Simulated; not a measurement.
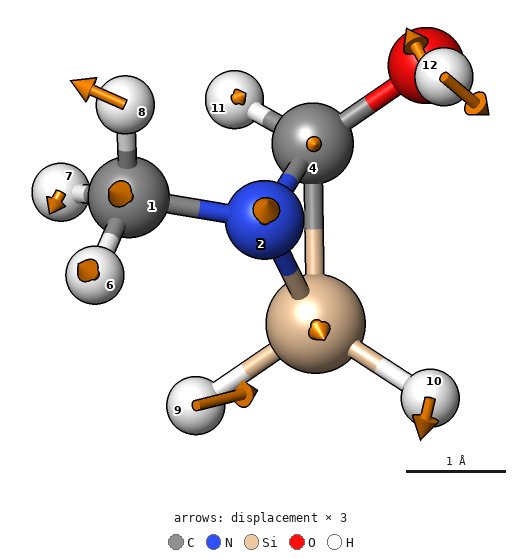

A relaxation of C2H7NOSi. The starting structure is drawn; orange arrows show the displacements, magnified 3 times. The two geometries are superimposed by the best rigid fit.

A ball-and-stick model, seen at a tilt.

The run prepares the start of a later molecular dynamics calculation, from a guessed geometry.

All numbers below come from an electronic-structure code, RKS LDA/STO-3G.

Input
```yaml
crystal:
  periodic: [false, false, false]
  atoms:
    - { symbol: C, position_ang: [-1.2855, -0.0325, 0.7] }
    - { symbol: "N", position_ang: [-0.1369, 0.4295, -0.0186] }
    - { symbol: Si, position_ang: [1.4256, 0.2381, 0.4983] }
    - { symbol: C, position_ang: [0.5066, -0.5856, -0.8423] }
    - { symbol: O, position_ang: [0.6165, -0.1952, -2.2139] }
    - { symbol: H, position_ang: [-1.5864, 0.7557, 1.4667] }
    - { symbol: H, position_ang: [-1.2185, -0.9697, 1.1693] }
    - { symbol: H, position_ang: [-2.1428, -0.0089, -0.0121] }
    - { symbol: H, position_ang: [1.3649, -0.2458, 1.9481] }
    - { symbol: H, position_ang: [2.1313, 1.5303, 0.2545] }
    - { symbol: H, position_ang: [0.2281, -1.6406, -0.6066] }
    - { symbol: H, position_ang: [0.174, 0.6695, -2.3093] }
basis:
  gaussian: { orbitals: STO-3G }
hamiltonian:
  xc: lda
relax:
  f_tol: 0.02
  max_steps: 40
output:
  orbitals: {}
```

Command:
```bash
dft run input.yaml --threads 1 --pin off --max-ram 2048MiB --backend cpu --events-out ev --progress --plain --runs-dir out
```

Atoms of which element are displaced furthest, and by how much?

Hydrogen: up to 0.31 Å, against 0.17 Å for nitrogen.

What happened in the run?

The energy falls by 24.5 kcal/mol in 6 accepted moves (7 points after the start). The largest force component goes from 4.5 to 0.016 eV/Å. The line search rejected the trial step at point 3 of the run, counted from 0. The atom that moves furthest after the best rigid fit is H9 (0.31 Å). By element the largest moves are H 0.31 Å, N 0.17 Å, O 0.17 Å, C 0.14 Å, Si 0.10 Å. Some distances before and after: N2–Si3 1.657 → 1.800 Å, Si3–H9 1.530 → 1.454 Å, C1–N2 1.431 → 1.496 Å, C1–H7 1.050 → 1.112 Å. Among the angles between lasting bonds that change: N2–Si3–H9 107.1° → 117.4°, O5–C4–H11 118.7° → 108.5°, C4–O5–H12 107.5° → 99.8°. Among other motions, torsion angles change about C4–O5 by about 25°. Cost: 19 s on 1 thread of Arm Neoverse V1, with other jobs on the host, peak memory 0.14 GiB.

Limits of the set-up: STO-3G is a minimal basis, so the numbers are rough.
